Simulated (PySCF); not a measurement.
# NMR shielding calculation of C₇H₆BFO₂

C₇H₆BFO₂, computed with GIAO PBE0/pcSseg-1 NMR shielding, non-relativistic, IEF-PCM water (PySCF 2.14.0).

The geometry comes from this level: PBE0-D3(BJ)/def2-SVP. It belongs to a series of runs on one base structure; here: solvent water. Figures and captions count atoms from 1; the log counts them from 0 in places.

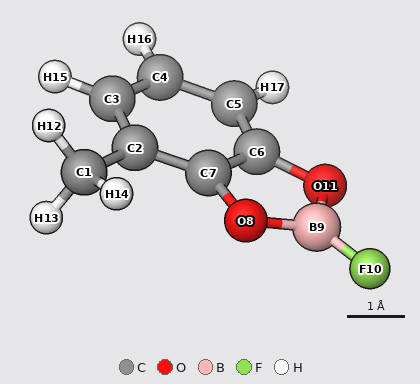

Figure 1. The input geometry (ball-and-stick view, seen at a tilt; atoms are numbered from 1 in the order of the input). Bond lengths as drawn: B–F 1.31 Å, B–O 1.37 to 1.38 Å, C–C 1.38 to 1.50 Å, C–H 1.09 to 1.10 Å and C–O 1.37 Å.

Input file
```
{"job": {"kind": "nmr", "xc": "PBE0", "basis": "pcSseg-1", "solvent": "water", "pop": false}, "charge": 0, "multiplicity": 1}
C     -1.734336    -1.909515     0.193571
C     -1.074891    -0.566203     0.139966
C     -1.771811     0.642956     0.310088
C     -1.141532     1.886080     0.238657
C      0.232974     2.000852    -0.006281
C      0.921041     0.814358    -0.171026
C      0.283110    -0.426147    -0.100501
O      1.210827    -1.417206    -0.300316
B      2.396884    -0.748736    -0.489453
F      3.537466    -1.352340    -0.718664
O      2.254572     0.617441    -0.415164
H     -2.497302    -1.944582     0.984455
H     -2.236599    -2.138870    -0.760421
H     -0.999332    -2.704133     0.379339
H     -2.845770     0.601137     0.508706
H     -1.734102     2.792473     0.380536
H      0.739369     2.964999    -0.062684
```

The first line tells a small driver script what to run in PySCF; the rest is the geometry in Å.

Launched with:
```bash
OMP_NUM_THREADS=1 python <driver script> task.json out
```

Log
```
coarse grid: 15672 points
cycle   1  E = -544.7987855725  dE =  2.201e+00  |g| = 8.096e-01  |ddm| = 4.260e+00
cycle   2  E = -544.7116547245  dE =  8.713e-02  |g| = 1.093e+00  |ddm| = 1.276e+00
cycle   3  E = -544.9151105640  dE = -2.035e-01  |g| = 8.727e-02  |ddm| = 7.720e-01
cycle   4  E = -544.9165973949  dE = -1.487e-03  |g| = 3.682e-02  |ddm| = 9.946e-02
cycle   5  E = -544.9168822002  dE = -2.848e-04  |g| = 9.581e-03  |ddm| = 3.555e-02
cycle   6  E = -544.9168975001  dE = -1.530e-05  |g| = 2.785e-03  |ddm| = 9.067e-03
cycle   7  E = -544.9168991804  dE = -1.680e-06  |g| = 3.235e-04  |ddm| = 2.772e-03
final grid: 155920 points
cycle   8  E = -545.0050263416  dE = -5.607e-05  |g| = 1.163e-02  |ddm| = 4.633e-02
cycle   9  E = -545.0049988555  dE =  2.749e-05  |g| = 1.705e-02  |ddm| = 2.043e-02
cycle  10  E = -545.0050524197  dE = -5.356e-05  |g| = 1.297e-03  |ddm| = 1.211e-02
cycle  11  E = -545.0050527726  dE = -3.529e-07  |g| = 2.070e-04  |ddm| = 1.107e-03
cycle  12  E = -545.0050527792  dE = -6.684e-09  |g| = 1.006e-04  |ddm| = 2.450e-04
cycle  13  E = -545.0050527809  dE = -1.619e-09  |g| = 2.789e-05  |ddm| = 9.251e-05
cycle  14  E = -545.0050527810  dE = -1.667e-10  |g| = 5.868e-06  |ddm| = 2.751e-05
```

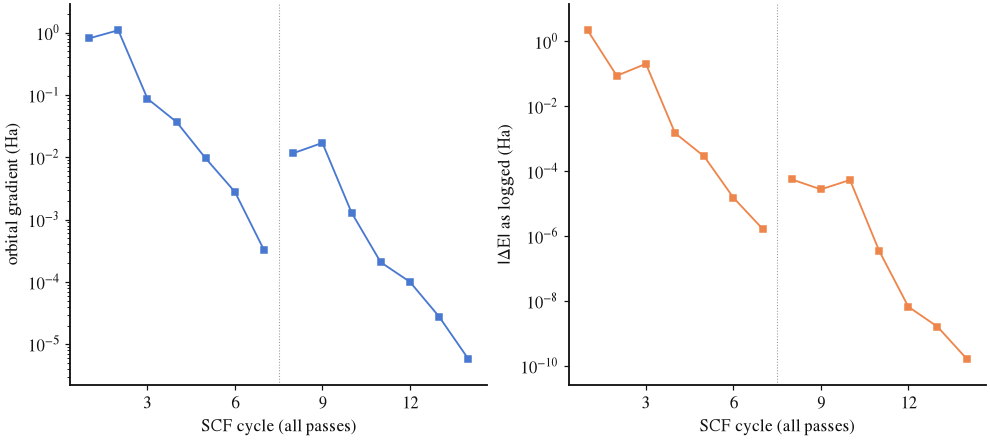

Figure 2. Convergence of the self-consistent field: orbital gradient and size of the energy change against the SCF cycle. The dotted line marks the change from a coarse to the final integration grid. The first 7 cycles use a coarse grid, the final grid takes over at cycle 8, and the field converges after 14 cycles in all.

```
converged SCF energy = -545.0050527810

GIAO shielding tensors (ppm)
atom      isotropic    diamagn.    paramagn.     s11        s22        s33       span
  0 C      169.863     243.229     -73.366    158.101    164.469    187.018     28.917
  1 C       55.058     260.862    -205.803    -18.059     13.983    169.251    187.310
  2 C       53.831     250.967    -197.135    -47.254     44.129    164.619    211.874
  3 C       55.760     255.205    -199.444    -50.690     41.512    176.459    227.149
  4 C       69.631     254.169    -184.538     -8.798     45.579    172.113    180.911
  5 C       32.678     259.881    -227.203    -45.024     34.895    108.164    153.188
  6 C       34.166     255.885    -221.719    -41.563     38.859    105.202    146.765
  7 O      159.415     395.938    -236.523     37.466    152.013    288.766    251.301
  8 B       79.562     200.654    -121.093     72.906     80.521     85.258     12.352
  9 F      329.589     465.227    -135.637    215.612    367.452    405.704    190.092
 10 O      156.492     395.556    -239.065     42.973    149.268    277.234    234.261
 11 H       28.817      27.043       1.774     23.552     27.412     35.488     11.936
 12 H       28.722      26.582       2.140     24.905     25.615     35.646     10.741
 13 H       28.559      28.553       0.007     22.335     29.527     33.815     11.480
 14 H       23.814      31.290      -7.476     19.612     24.184     27.646      8.034
 15 H       23.767      29.502      -5.735     19.847     25.356     26.096      6.249
 16 H       23.832      29.720      -5.887     19.641     25.081     26.776      7.135
```

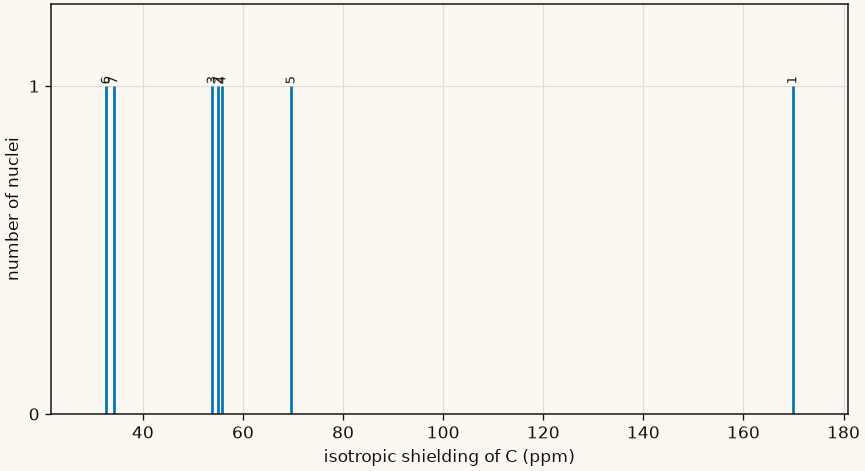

Figure 3. Isotropic shieldings of the carbon nuclei in this fixed geometry, labelled by atom number; shielding grows to the right, so chemical shift grows to the left. The least shielded is C6 (32.7 ppm), the most shielded C1 (169.9 ppm).

Summary

```csv
quantity,value
outcome,converged
total energy,−545.005053 hartree
HOMO,−7.00 eV
LUMO,−0.39 eV
dipole moment,2.97 D
"isotropic shielding, C",32.7 to 169.9 ppm
"isotropic shielding, O",156.5 to 159.4 ppm
"isotropic shielding, B",79.6 ppm
"isotropic shielding, F",329.6 ppm
"isotropic shielding, H",23.8 to 28.8 ppm
hardware,"1 CPU thread, shared host"
wall time,67 s
peak memory,1.2 GiB
```
